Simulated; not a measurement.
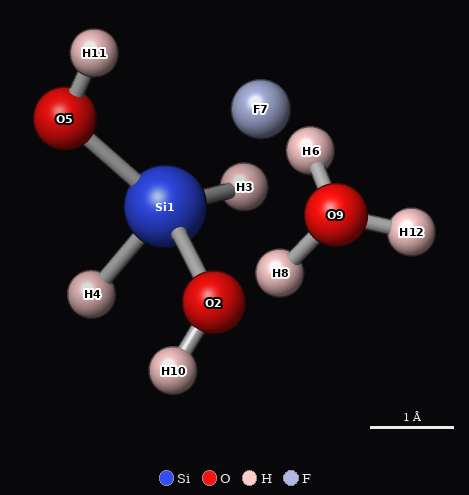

Fig. 1: The starting structure (ball-and-stick view, seen at a tilt; atoms are numbered from 1 in the order of the input). Bond lengths as drawn: H–O 0.97 to 1.15 Å, H–Si 1.49 to 1.51 Å and O–Si 1.67 to 1.80 Å.

Run report: SiH7O3F, molecular dynamics (part 1 of 3)

System: SiH7O3F.
Method: RKS B3LYP/def2-SVP.

It belongs to a series of runs on one base structure; here: dynamics from the highest image of the converged band. Figures and captions count atoms from 1; the log counts them from 0 in places.

What the program printed
```
Engine: dft, aarch64-unknown-linux-gnu
Functional definition: B3LYP
  parameter a0 = 0.2
  parameter ax = 0.72
  parameter ac = 0.81
  exchange = (1 - a0 - ax)*slater_x + ax*b88_x + a0*exact_x
  correlation = (1 - ac)*vwn_rpa_c + ac*lyp_c
1122 factors; integrals over basis functions are off by at most 4.0e-4 eV
mean field evaluation 1: about -16833.3025 eV, gradient 7.7e1 eV
mean field evaluation 2: about -16820.6710 eV, gradient 1.1e2 eV
mean field evaluation 4: about -16843.1273 eV, gradient 4.6e0 eV
mean field evaluation 8: about -16843.1716 eV, gradient 7.4e-2 eV
mean field -16843.17156359 eV, -618.9751382500 hartree, gradient 4.2e-5 eV, S^2 0.000000; 0 other end points of the search recorded, 0 dependent functions left out
the calculation of the forces begins
reference -16843.17180878 eV, -618.9751472607 hartree; 27, 27 occupied and 82, 82 virtual orbitals, 1122 factors
md step     0: t =     0.00 fs  T =   300.0 K  F+E_penalty+E_count = -16843.17156359 eV  E_kin = 0.387780 eV  conserved = -16842.78378359 eV  (25 SCF iters)
these checks for a lower state are left out or cut short: starts, cluster_reference, orbital_swaps, neighbouring_geometries, increment
1122 factors; integrals over basis functions are off by at most 3.9e-4 eV
mean field evaluation 16: about -16843.1488 eV, gradient 1.4e0 eV
mean field -16843.16425599 eV, -618.9748697008 hartree, gradient 8.9e-5 eV, S^2 0.000000; 0 other end points of the search recorded, 0 dependent functions left out
the calculation of the forces begins
reference -16843.16450083 eV, -618.9748786985 hartree; 27, 27 occupied and 82, 82 virtual orbitals, 1122 factors
md step     1: t =     0.50 fs  T =   294.4 K  F+E_penalty+E_count = -16843.16425599 eV  E_kin = 0.380556 eV  conserved = -16842.78369977 eV  (26 SCF iters)
[... from here on the SCF iterations and repeated set-up lines of each step are left out, up to the last step ...]
md step     2: t =     1.00 fs  T =   279.3 K  F+E_penalty+E_count = -16843.14443627 eV  E_kin = 0.361059 eV  conserved = -16842.78337776 eV  (26 SCF iters)
md step     3: t =     1.50 fs  T =   258.7 K  F+E_penalty+E_count = -16843.11728811 eV  E_kin = 0.334333 eV  conserved = -16842.78295561 eV  (26 SCF iters)
md step     4: t =     2.00 fs  T =   237.4 K  F+E_penalty+E_count = -16843.08951414 eV  E_kin = 0.306911 eV  conserved = -16842.78260363 eV  (26 SCF iters)
md step     5: t =     2.50 fs  T =   219.9 K  F+E_penalty+E_count = -16843.06668771 eV  E_kin = 0.284244 eV  conserved = -16842.78244414 eV  (26 SCF iters)
md step     6: t =     3.00 fs  T =   208.0 K  F+E_penalty+E_count = -16843.05134999 eV  E_kin = 0.268849 eV  conserved = -16842.78250134 eV  (26 SCF iters)
md step     7: t =     3.50 fs  T =   201.1 K  F+E_penalty+E_count = -16843.04261077 eV  E_kin = 0.259902 eV  conserved = -16842.78270886 eV  (26 SCF iters)
md step     8: t =     4.00 fs  T =   196.7 K  F+E_penalty+E_count = -16843.03717769 eV  E_kin = 0.254225 eV  conserved = -16842.78295295 eV  (26 SCF iters)
md step     9: t =     4.50 fs  T =   191.9 K  F+E_penalty+E_count = -16843.03115675 eV  E_kin = 0.248037 eV  conserved = -16842.78311947 eV  (26 SCF iters)
md step    10: t =     5.00 fs  T =   184.7 K  F+E_penalty+E_count = -16843.02187604 eV  E_kin = 0.238747 eV  conserved = -16842.78312867 eV  (26 SCF iters)
md step    11: t =     5.50 fs  T =   175.0 K  F+E_penalty+E_count = -16843.00913561 eV  E_kin = 0.226167 eV  conserved = -16842.78296851 eV  (26 SCF iters)
md step    12: t =     6.00 fs  T =   164.5 K  F+E_penalty+E_count = -16842.99534950 eV  E_kin = 0.212628 eV  conserved = -16842.78272132 eV  (25 SCF iters)
md step    13: t =     6.50 fs  T =   156.0 K  F+E_penalty+E_count = -16842.98422136 eV  E_kin = 0.201676 eV  conserved = -16842.78254534 eV  (26 SCF iters)
md step    14: t =     7.00 fs  T =   151.4 K  F+E_penalty+E_count = -16842.97832495 eV  E_kin = 0.195745 eV  conserved = -16842.78257978 eV  (26 SCF iters)
md step    15: t =     7.50 fs  T =   150.2 K  F+E_penalty+E_count = -16842.97703487 eV  E_kin = 0.194204 eV  conserved = -16842.78283136 eV  (25 SCF iters)
md step    16: t =     8.00 fs  T =   149.5 K  F+E_penalty+E_count = -16842.97645874 eV  E_kin = 0.193308 eV  conserved = -16842.78315111 eV  (26 SCF iters)
md step    17: t =     8.50 fs  T =   145.7 K  F+E_penalty+E_count = -16842.97166914 eV  E_kin = 0.188329 eV  conserved = -16842.78334015 eV  (27 SCF iters)
md step    18: t =     9.00 fs  T =   136.5 K  F+E_penalty+E_count = -16842.95972534 eV  E_kin = 0.176447 eV  conserved = -16842.78327808 eV  (26 SCF iters)
md step    19: t =     9.50 fs  T =   122.6 K  F+E_penalty+E_count = -16842.94152201 eV  E_kin = 0.158533 eV  conserved = -16842.78298934 eV  (26 SCF iters)
md step    20: t =    10.00 fs  T =   107.4 K  F+E_penalty+E_count = -16842.92146852 eV  E_kin = 0.138857 eV  conserved = -16842.78261190 eV  (27 SCF iters)
md step    21: t =    10.50 fs  T =    95.2 K  F+E_penalty+E_count = -16842.90538435 eV  E_kin = 0.123065 eV  conserved = -16842.78231943 eV  (26 SCF iters)
md step    22: t =    11.00 fs  T =    89.4 K  F+E_penalty+E_count = -16842.89781512 eV  E_kin = 0.115580 eV  conserved = -16842.78223482 eV  (27 SCF iters)
md step    23: t =    11.50 fs  T =    91.1 K  F+E_penalty+E_count = -16842.90011362 eV  E_kin = 0.117737 eV  conserved = -16842.78237702 eV  (27 SCF iters)
md step    24: t =    12.00 fs  T =    98.6 K  F+E_penalty+E_count = -16842.91011635 eV  E_kin = 0.127451 eV  conserved = -16842.78266499 eV  (27 SCF iters)
md step    25: t =    12.50 fs  T =   108.6 K  F+E_penalty+E_count = -16842.92338081 eV  E_kin = 0.140415 eV  conserved = -16842.78296591 eV  (26 SCF iters)
md step    26: t =    13.00 fs  T =   117.7 K  F+E_penalty+E_count = -16842.93526259 eV  E_kin = 0.152111 eV  conserved = -16842.78315203 eV  (27 SCF iters)
md step    27: t =    13.50 fs  T =   123.6 K  F+E_penalty+E_count = -16842.94293094 eV  E_kin = 0.159785 eV  conserved = -16842.78314557 eV  (26 SCF iters)
md step    28: t =    14.00 fs  T =   126.6 K  F+E_penalty+E_count = -16842.94656991 eV  E_kin = 0.163616 eV  conserved = -16842.78295421 eV  (27 SCF iters)
md step    29: t =    14.50 fs  T =   128.8 K  F+E_penalty+E_count = -16842.94920114 eV  E_kin = 0.166512 eV  conserved = -16842.78268961 eV  (27 SCF iters)
md step    30: t =    15.00 fs  T =   133.4 K  F+E_penalty+E_count = -16842.95492201 eV  E_kin = 0.172395 eV  conserved = -16842.78252747 eV  (26 SCF iters)
md step    31: t =    15.50 fs  T =   142.1 K  F+E_penalty+E_count = -16842.96622139 eV  E_kin = 0.183620 eV  conserved = -16842.78260110 eV  (26 SCF iters)
md step    32: t =    16.00 fs  T =   154.0 K  F+E_penalty+E_count = -16842.98199200 eV  E_kin = 0.199097 eV  conserved = -16842.78289549 eV  (27 SCF iters)
md step    33: t =    16.50 fs  T =   166.0 K  F+E_penalty+E_count = -16842.99777614 eV  E_kin = 0.214528 eV  conserved = -16842.78324818 eV  (26 SCF iters)
md step    34: t =    17.00 fs  T =   173.9 K  F+E_penalty+E_count = -16843.00823300 eV  E_kin = 0.224775 eV  conserved = -16842.78345780 eV  (25 SCF iters)
md step    35: t =    17.50 fs  T =   175.5 K  F+E_penalty+E_count = -16843.01019803 eV  E_kin = 0.226788 eV  conserved = -16842.78341006 eV  (25 SCF iters)
md step    36: t =    18.00 fs  T =   171.2 K  F+E_penalty+E_count = -16843.00446263 eV  E_kin = 0.221335 eV  conserved = -16842.78312783 eV  (25 SCF iters)
md step    37: t =    18.50 fs  T =   164.6 K  F+E_penalty+E_count = -16842.99545413 eV  E_kin = 0.212710 eV  conserved = -16842.78274454 eV  (25 SCF iters)
md step    38: t =    19.00 fs  T =   159.9 K  F+E_penalty+E_count = -16842.98917906 eV  E_kin = 0.206744 eV  conserved = -16842.78243540 eV  (24 SCF iters)
md step    39: t =    19.50 fs  T =   161.0 K  F+E_penalty+E_count = -16842.99049959 eV  E_kin = 0.208163 eV  conserved = -16842.78233638 eV  (25 SCF iters)
md step    40: t =    20.00 fs  T =   169.1 K  F+E_penalty+E_count = -16843.00100708 eV  E_kin = 0.218523 eV  conserved = -16842.78248439 eV  (26 SCF iters)
md step    41: t =    20.50 fs  T =   182.3 K  F+E_penalty+E_count = -16843.01842261 eV  E_kin = 0.235615 eV  conserved = -16842.78280775 eV  (25 SCF iters)
md step    42: t =    21.00 fs  T =   196.9 K  F+E_penalty+E_count = -16843.03768607 eV  E_kin = 0.254519 eV  conserved = -16842.78316732 eV  (24 SCF iters)
md step    43: t =    21.50 fs  T =   208.6 K  F+E_penalty+E_count = -16843.05311808 eV  E_kin = 0.269700 eV  conserved = -16842.78341855 eV  (23 SCF iters)
md step    44: t =    22.00 fs  T =   214.5 K  F+E_penalty+E_count = -16843.06069713 eV  E_kin = 0.277234 eV  conserved = -16842.78346329 eV  (24 SCF iters)
md step    45: t =    22.50 fs  T =   213.8 K  F+E_penalty+E_count = -16843.05960901 eV  E_kin = 0.276324 eV  conserved = -16842.78328548 eV  (25 SCF iters)
md step    46: t =    23.00 fs  T =   208.5 K  F+E_penalty+E_count = -16843.05249164 eV  E_kin = 0.269524 eV  conserved = -16842.78296795 eV  (24 SCF iters)
md step    47: t =    23.50 fs  T =   202.3 K  F+E_penalty+E_count = -16843.04414130 eV  E_kin = 0.261474 eV  conserved = -16842.78266776 eV  (24 SCF iters)
md step    48: t =    24.00 fs  T =   198.5 K  F+E_penalty+E_count = -16843.03908488 eV  E_kin = 0.256542 eV  conserved = -16842.78254266 eV  (26 SCF iters)
md step    49: t =    24.50 fs  T =   198.5 K  F+E_penalty+E_count = -16843.03921563 eV  E_kin = 0.256571 eV  conserved = -16842.78264487 eV  (26 SCF iters)
md step    50: t =    25.00 fs  T =   201.2 K  F+E_penalty+E_count = -16843.04299180 eV  E_kin = 0.260104 eV  conserved = -16842.78288803 eV  (25 SCF iters)
md step    51: t =    25.50 fs  T =   204.0 K  F+E_penalty+E_count = -16843.04673666 eV  E_kin = 0.263631 eV  conserved = -16842.78310555 eV  (25 SCF iters)
md step    52: t =    26.00 fs  T =   204.2 K  F+E_penalty+E_count = -16843.04714737 eV  E_kin = 0.263987 eV  conserved = -16842.78316053 eV  (26 SCF iters)
md step    53: t =    26.50 fs  T =   201.4 K  F+E_penalty+E_count = -16843.04339000 eV  E_kin = 0.260371 eV  conserved = -16842.78301898 eV  (25 SCF iters)
md step    54: t =    27.00 fs  T =   197.2 K  F+E_penalty+E_count = -16843.03764423 eV  E_kin = 0.254888 eV  conserved = -16842.78275646 eV  (26 SCF iters)
md step    55: t =    27.50 fs  T =   194.5 K  F+E_penalty+E_count = -16843.03395946 eV  E_kin = 0.251448 eV  conserved = -16842.78251129 eV  (26 SCF iters)
md step    56: t =    28.00 fs  T =   196.3 K  F+E_penalty+E_count = -16843.03612331 eV  E_kin = 0.253711 eV  conserved = -16842.78241259 eV  (26 SCF iters)
md step    57: t =    28.50 fs  T =   203.6 K  F+E_penalty+E_count = -16843.04565850 eV  E_kin = 0.263140 eV  conserved = -16842.78251844 eV  (25 SCF iters)
md step    58: t =    29.00 fs  T =   215.2 K  F+E_penalty+E_count = -16843.06093693 eV  E_kin = 0.278151 eV  conserved = -16842.78278626 eV  (26 SCF iters)
md step    59: t =    29.50 fs  T =   228.0 K  F+E_penalty+E_count = -16843.07780680 eV  E_kin = 0.294701 eV  conserved = -16842.78310579 eV  (26 SCF iters)
md step    60: t =    30.00 fs  T =   238.3 K  F+E_penalty+E_count = -16843.09131375 eV  E_kin = 0.307964 eV  conserved = -16842.78334969 eV  (26 SCF iters)
md step    61: t =    30.50 fs  T =   243.1 K  F+E_penalty+E_count = -16843.09770797 eV  E_kin = 0.314287 eV  conserved = -16842.78342139 eV  (26 SCF iters)
md step    62: t =    31.00 fs  T =   241.9 K  F+E_penalty+E_count = -16843.09597356 eV  E_kin = 0.312688 eV  conserved = -16842.78328527 eV  (26 SCF iters)
md step    63: t =    31.50 fs  T =   236.3 K  F+E_penalty+E_count = -16843.08836632 eV  E_kin = 0.305380 eV  conserved = -16842.78298590 eV  (26 SCF iters)
md step    64: t =    32.00 fs  T =   229.8 K  F+E_penalty+E_count = -16843.07965571 eV  E_kin = 0.297006 eV  conserved = -16842.78264993 eV  (26 SCF iters)
md step    65: t =    32.50 fs  T =   226.4 K  F+E_penalty+E_count = -16843.07511339 eV  E_kin = 0.292673 eV  conserved = -16842.78244011 eV  (25 SCF iters)
md step    66: t =    33.00 fs  T =   228.6 K  F+E_penalty+E_count = -16843.07800676 eV  E_kin = 0.295542 eV  conserved = -16842.78246451 eV  (26 SCF iters)
md step    67: t =    33.50 fs  T =   236.2 K  F+E_penalty+E_count = -16843.08799350 eV  E_kin = 0.305298 eV  conserved = -16842.78269592 eV  (26 SCF iters)
md step    68: t =    34.00 fs  T =   246.5 K  F+E_penalty+E_count = -16843.10154864 eV  E_kin = 0.318562 eV  conserved = -16842.78298710 eV  (26 SCF iters)
md step    69: t =    34.50 fs  T =   256.1 K  F+E_penalty+E_count = -16843.11420318 eV  E_kin = 0.331034 eV  conserved = -16842.78316934 eV  (24 SCF iters)
md step    70: t =    35.00 fs  T =   263.0 K  F+E_penalty+E_count = -16843.12313325 eV  E_kin = 0.339979 eV  conserved = -16842.78315418 eV  (24 SCF iters)
md step    71: t =    35.50 fs  T =   267.4 K  F+E_penalty+E_count = -16843.12855156 eV  E_kin = 0.345579 eV  conserved = -16842.78297244 eV  (24 SCF iters)
md step    72: t =    36.00 fs  T =   271.2 K  F+E_penalty+E_count = -16843.13326504 eV  E_kin = 0.350520 eV  conserved = -16842.78274522 eV  (24 SCF iters)
md step    73: t =    36.50 fs  T =   277.1 K  F+E_penalty+E_count = -16843.14082791 eV  E_kin = 0.358217 eV  conserved = -16842.78261138 eV  (25 SCF iters)
md step    74: t =    37.00 fs  T =   286.8 K  F+E_penalty+E_count = -16843.15339639 eV  E_kin = 0.370744 eV  conserved = -16842.78265258 eV  (25 SCF iters)
md step    75: t =    37.50 fs  T =   299.9 K  F+E_penalty+E_count = -16843.17044982 eV  E_kin = 0.387598 eV  conserved = -16842.78285187 eV  (24 SCF iters)
md step    76: t =    38.00 fs  T =   314.0 K  F+E_penalty+E_count = -16843.18900140 eV  E_kin = 0.405888 eV  conserved = -16842.78311382 eV  (24 SCF iters)
md step    77: t =    38.50 fs  T =   326.3 K  F+E_penalty+E_count = -16843.20505275 eV  E_kin = 0.421736 eV  conserved = -16842.78331688 eV  (25 SCF iters)
md step    78: t =    39.00 fs  T =   334.3 K  F+E_penalty+E_count = -16843.21548529 eV  E_kin = 0.432117 eV  conserved = -16842.78336809 eV  (25 SCF iters)
md step    79: t =    39.50 fs  T =   337.5 K  F+E_penalty+E_count = -16843.21954382 eV  E_kin = 0.436311 eV  conserved = -16842.78323248 eV  (25 SCF iters)
md step    80: t =    40.00 fs  T =   337.6 K  F+E_penalty+E_count = -16843.21938641 eV  E_kin = 0.436437 eV  conserved = -16842.78294907 eV  (25 SCF iters)
md step    81: t =    40.50 fs  T =   337.9 K  F+E_penalty+E_count = -16843.21943859 eV  E_kin = 0.436804 eV  conserved = -16842.78263412 eV  (26 SCF iters)
md step    82: t =    41.00 fs  T =   342.0 K  F+E_penalty+E_count = -16843.22455148 eV  E_kin = 0.442104 eV  conserved = -16842.78244782 eV  (26 SCF iters)
md step    83: t =    41.50 fs  T =   352.0 K  F+E_penalty+E_count = -16843.23752973 eV  E_kin = 0.455019 eV  conserved = -16842.78251036 eV  (26 SCF iters)
md step    84: t =    42.00 fs  T =   367.1 K  F+E_penalty+E_count = -16843.25733570 eV  E_kin = 0.474528 eV  conserved = -16842.78280738 eV  (24 SCF iters)
md step    85: t =    42.50 fs  T =   383.8 K  F+E_penalty+E_count = -16843.27933186 eV  E_kin = 0.496152 eV  conserved = -16842.78318023 eV  (24 SCF iters)
md step    86: t =    43.00 fs  T =   397.8 K  F+E_penalty+E_count = -16843.29768595 eV  E_kin = 0.514259 eV  conserved = -16842.78342655 eV  (24 SCF iters)
md step    87: t =    43.50 fs  T =   406.2 K  F+E_penalty+E_count = -16843.30847427 eV  E_kin = 0.525051 eV  conserved = -16842.78342306 eV  (24 SCF iters)
md step    88: t =    44.00 fs  T =   408.8 K  F+E_penalty+E_count = -16843.31160430 eV  E_kin = 0.528417 eV  conserved = -16842.78318704 eV  (24 SCF iters)
md step    89: t =    44.50 fs  T =   408.3 K  F+E_penalty+E_count = -16843.31059783 eV  E_kin = 0.527747 eV  conserved = -16842.78285070 eV  (25 SCF iters)
md step    90: t =    45.00 fs  T =   408.5 K  F+E_penalty+E_count = -16843.31058568 eV  E_kin = 0.528003 eV  conserved = -16842.78258290 eV  (26 SCF iters)
md step    91: t =    45.50 fs  T =   412.5 K  F+E_penalty+E_count = -16843.31570285 eV  E_kin = 0.533199 eV  conserved = -16842.78250350 eV  (26 SCF iters)
md step    92: t =    46.00 fs  T =   421.3 K  F+E_penalty+E_count = -16843.32720595 eV  E_kin = 0.544572 eV  conserved = -16842.78263359 eV  (25 SCF iters)
md step    93: t =    46.50 fs  T =   433.4 K  F+E_penalty+E_count = -16843.34311320 eV  E_kin = 0.560214 eV  conserved = -16842.78289890 eV  (26 SCF iters)
md step    94: t =    47.00 fs  T =   445.7 K  F+E_penalty+E_count = -16843.35933620 eV  E_kin = 0.576162 eV  conserved = -16842.78317468 eV  (24 SCF iters)
md step    95: t =    47.50 fs  T =   455.1 K  F+E_penalty+E_count = -16843.37162628 eV  E_kin = 0.588285 eV  conserved = -16842.78334164 eV  (24 SCF iters)
```

Timing: the B3LYP/def2-SVP dynamics run behind this (12 atoms in its input) needed 8 min on 2 threads of Arm Neoverse V1, with a peak memory of 0.23 GiB. Command: `dft run input.yaml --threads 2 --pin off --max-ram 3072MiB --backend cpu --events-out ev --progress --plain --runs-dir out`. The host was shared, and the program was a development build.
